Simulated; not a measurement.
# A field across 12 layers of SiC(110)

12 layers of SiC(110) in a weak electric field along the normal (PBE in the unnamed code), with the atoms relaxed in the field. The curve is the change of the local field over that of the applied one, averaged over planes and then over 1.5 Å along z; ticks mark the 12 atomic layers.

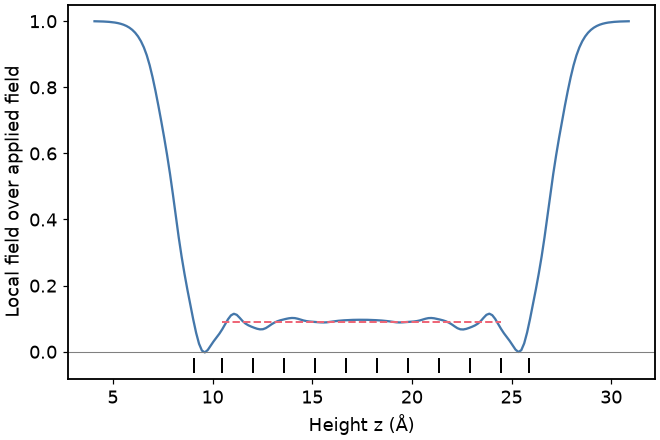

At the edges of the plot the field comes close to the applied one. In the middle it averages 0.09 of the applied field (dashed), whose inverse, about 11, is a rough figure for the permittivity of the interior across the layers, from electrons and atoms together.

Unless a measurement is named, the values are calculated.

Measured cost of this study's runs, whether or not they are used above (unnamed code, relaxation of atoms, PBE, SiC, 24 atoms, k-mesh 8×6×1, cutoff 420 eV): 2 runs, 83 to 88 s each, on 4 threads of Arm Neoverse V1, shared host.
